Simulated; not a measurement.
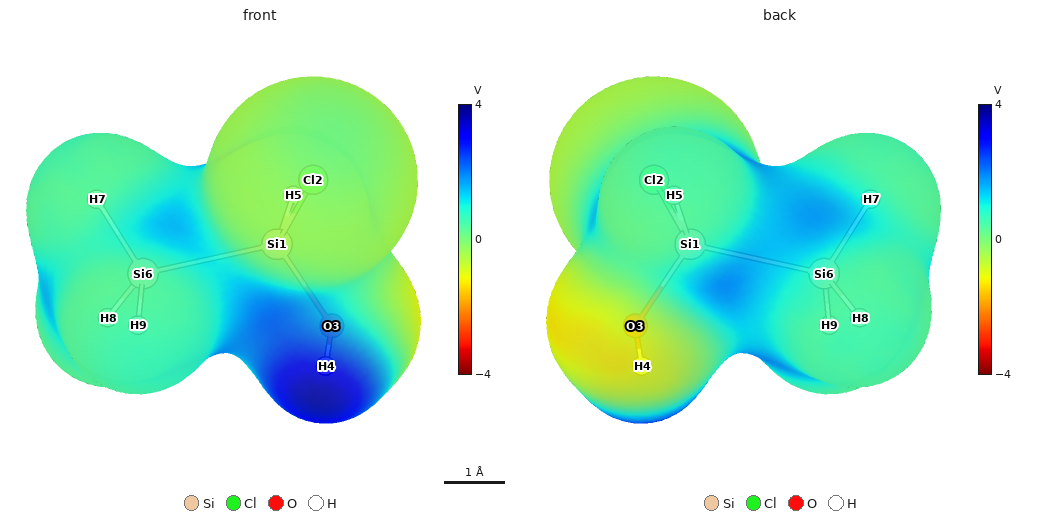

ClH₅OSi₂. The electrostatic potential painted on the density surface at 0.004 e/bohr³, seen from the front and from behind; red is negative and blue positive.

All numbers below come from RKS PBE-D4/def2-SVP.

Input

```
crystal:
  periodic: [false, false, false]
  atoms:
    - { symbol: Si, position_ang: [0.0, 0.0, 0.0] }
    - { symbol: Cl, position_ang: [0.0, 0.0, 2.13] }
    - { symbol: O, position_ang: [1.5842, 0.0, -0.5594] }
    - { symbol: H, position_ang: [1.9006, -0.9521, -0.6761] }
    - { symbol: H, position_ang: [-0.6877, 1.1914, -0.4862] }
    - { symbol: Si, position_ang: [-1.0456, -1.8115, -0.7393] }
    - { symbol: H, position_ang: [-1.7029, -2.4846, 0.3772] }
    - { symbol: H, position_ang: [-2.0454, -1.4265, -1.7311] }
    - { symbol: H, position_ang: [-0.0777, -2.7173, -1.3511] }
basis:
  gaussian: { orbitals: def2-SVP }
hamiltonian:
  xc: pbe
  dispersion: d4
relax:
  f_tol: 0.02
  max_steps: 40
output:
  orbitals: {}
```

Run with:

```sh
dft run input.yaml --threads 2 --pin off --max-ram 3072MiB --backend cpu --events-out ev --progress --plain --runs-dir out
```

The fields are those of the run's last geometry, not of the input's.

Q: Which sites attract a positive test charge, and which a negative one?

A: A positive charge is drawn to the negative regions and a negative charge to the positive ones. The most negative region (about −1.3 V, or −30 kcal/mol for a unit charge) lies over O3, the most positive (about +3.5 V, or +81 kcal/mol for a unit charge) over H4. O3 is a likely acceptor of a hydrogen bond.

Cost: the PBE-D4/def2-SVP relaxation behind this (9 atoms in its input) took 23 s (wall time) on 2 threads of Intel Xeon Platinum 8375C (Ice Lake), with a peak memory of 0.15 GiB. The host was shared with other jobs. The program was a development build.
